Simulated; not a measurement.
BHClF3: several calculations on one system

**1. Relaxation**

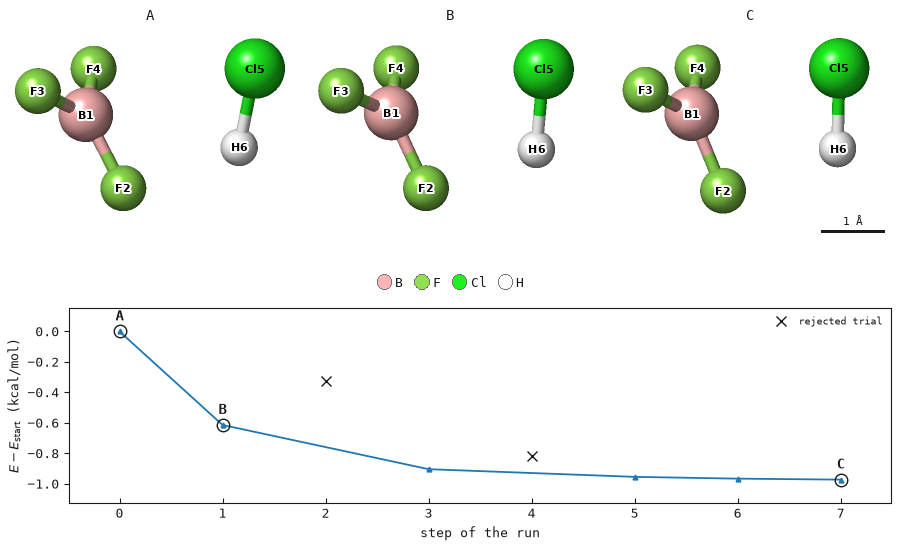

Frames of a relaxation of BHClF3, marked on the history of the run. Style: ball-and-stick. Shown at a tilt.

The run was meant to prepare an end point of a later path (reaction) calculation, from a guessed geometry; whether the relaxed structure still is that end point isn't judged here.

These are results of an electronic-structure code, RKS LDA/cc-pVDZ, not measurements.

The input:
```yaml
crystal:
  periodic: [false, false, false]
  atoms:
    - { symbol: B, position_ang: [0.005496, 0.265927, -0.028925] }
    - { symbol: F, position_ang: [0.023071, 0.424295, 1.288136] }
    - { symbol: F, position_ang: [1.13649, 0.289772, -0.699534] }
    - { symbol: F, position_ang: [-1.147984, 0.159286, -0.651261] }
    - { symbol: Cl, position_ang: [0.096032, -2.629928, 0.943763] }
    - { symbol: H, position_ang: [0.024195, -1.624052, 1.82942] }
basis:
  gaussian: { orbitals: cc-pVDZ }
hamiltonian:
  xc: lda
relax:
  f_tol: 0.03
  max_steps: 50
```

Launched with:
```bash
dft run input.yaml --threads 1 --pin off --max-ram 2048MiB --backend cpu --events-out ev --progress --plain --runs-dir out
```

**Describe the path.**

Over 5 accepted moves (7 points after the start) the energy falls by 0.97 kcal/mol. The largest force component goes from 0.74 to 0.016 eV/Å. The line search rejected the trial steps at points 2, 4 of the run, counted from 0. The largest move after the best rigid fit is that of Cl5, 0.27 Å. Largest moves by element: Cl 0.27 Å, F 0.14 Å, B 0.10 Å, H 0.04 Å. Among the contacts that change: B1–Cl5 3.056 → 2.697 Å, Cl5–H6 1.342 → 1.311 Å, B1–F2 1.327 → 1.335 Å. Cost: 19 s on 1 thread of Arm Neoverse N1 (shared host), peak memory 0.14 GiB. From step 0 to 1: Cl5 moves most (0.19 Å), energy −0.61 kcal/mol. From step 1 to 7: F and Cl atoms move most (0.08 Å), energy −0.36 kcal/mol.

**2. Relaxation**

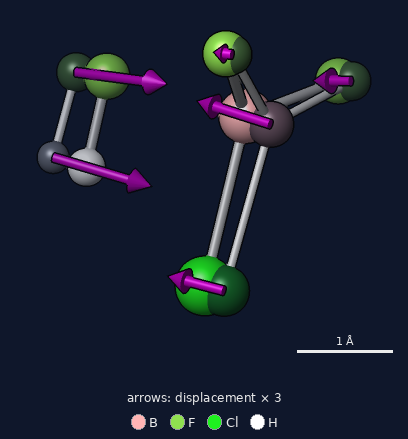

This is a relaxation of BHClF3. The starting structure is drawn faded, the final one solid; purple arrows show the displacements, 3 times their true length. The two geometries are superimposed by the best rigid fit.

The picture is a ball-and-stick view, seen at a tilt.

The run was meant to prepare an end point of a later path (reaction) calculation, from a guessed geometry; whether the relaxed structure still is that end point isn't judged here.

Method: RKS LDA/cc-pVDZ. (no spin polarisation; force threshold 0.03 eV/Å; at most 50 steps)

**What did the optimiser do to the structure, and how much energy did it gain?**

After 8 geometry steps the energy has fallen by 6.31 kcal/mol. The largest force component goes from 1.1 to 0.022 eV/Å. The largest move after the best rigid fit is that of an F atom, 0.40 Å. Largest moves by element: F 0.40 Å, H 0.39 Å, B 0.32 Å, Cl 0.23 Å. Some distances before and after: B–F 2.508 → 1.795 Å, Cl–H 2.569 → 2.001 Å, F–H 0.934 → 0.981 Å, B–F 1.312 → 1.326 Å. Among the angles between lasting bonds that change: F–B–Cl 119.2° → 116.5°, F–B–Cl 118.7° → 116.5°. The run took 22 s on 1 thread of Arm Neoverse N1, with other jobs on the host, peak memory 0.14 GiB.

Limits of the set-up: the start holds two separate molecules, 2.5 Å apart at their closest, whose relative position is a soft coordinate and is computed without a dispersion correction.

**3. Path**

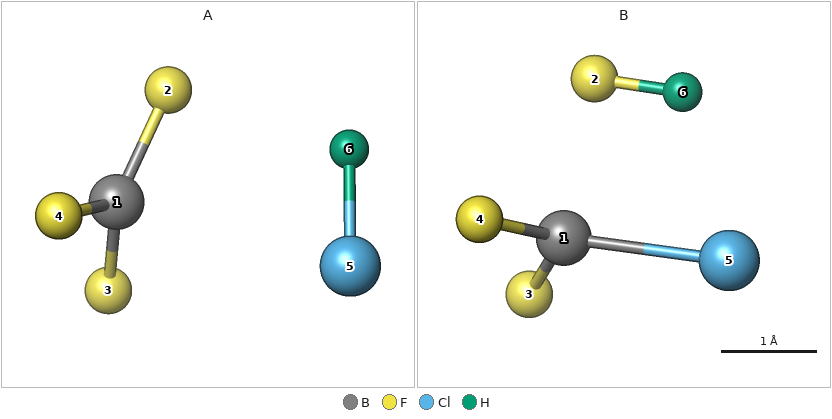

The two relaxed end points of a path for BHClF3. A ball-and-stick model, seen from a free direction.

Theory: RKS LDA/cc-pVDZ.

Run with 5 movable images; climbing image; force threshold 0.05 eV/Å; iteration limit 60.

Start:
```xyz
6

B    -0.0009    0.1749    0.0129
F    -0.0010    0.4607    1.3166
F     1.1411    0.1672   -0.6443
F    -1.1493    0.0921   -0.6278
Cl    0.0859   -2.4049    0.7929
H     0.0614   -1.6047    1.8314
```

End:
```xyz
6

B     0.0164   -0.4015   -0.0962
F     0.0096    0.1120    1.6233
F     1.1460    0.1342   -0.5375
F    -1.1506    0.0596   -0.5220
Cl    0.0762   -2.1774    0.3622
H     0.0396   -0.8416    1.8517
```

What barrier does the band find between them, and by what path?

Answer. Forward barrier 10.9 kcal/mol, backward barrier 1.8 kcal/mol, with image 4 at the top; the reaction energy is +9.1 kcal/mol. Breaking: B1–F2 (1.33 → 1.54 at the top → 1.79 Å), Cl5–H6 (1.31 → 1.58 at the top → 2.00 Å). Forming: B1–Cl5 (2.70 → 2.00 at the top → 1.84 Å), F2–H6 (2.13 → 1.17 at the top → 0.98 Å). The band converged in 8 iterations. The largest component of the band force went from 6.2 to 0.033 eV/Å. The climbing image converged on the top of the path. Its vibrational analysis gives one imaginary mode (511i cm⁻¹), as a transition state must have.

Energies of the converged images:

```json
{"image": "0", "path (Å)": "0.00", "E (kcal/mol)": "0.0"}
{"image": "1", "path (Å)": "0.24", "E (kcal/mol)": "0.5"}
{"image": "2", "path (Å)": "0.49", "E (kcal/mol)": "3.0"}
{"image": "3", "path (Å)": "0.73", "E (kcal/mol)": "7.9"}
{"image": "4", "path (Å)": "0.97", "E (kcal/mol)": "10.9"}
{"image": "5", "path (Å)": "1.18", "E (kcal/mol)": "9.7"}
{"image": "6", "path (Å)": "1.38", "E (kcal/mol)": "9.1"}
```

The geometry at the top of the path:

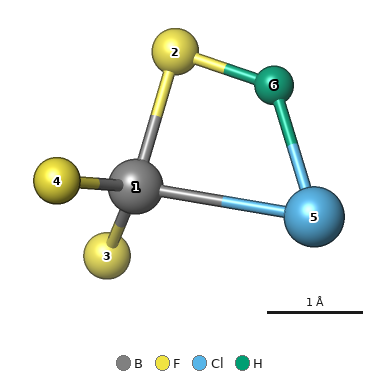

The run took 86 s on 1 thread of Arm Neoverse N1, on a shared host, peak memory 0.14 GiB.
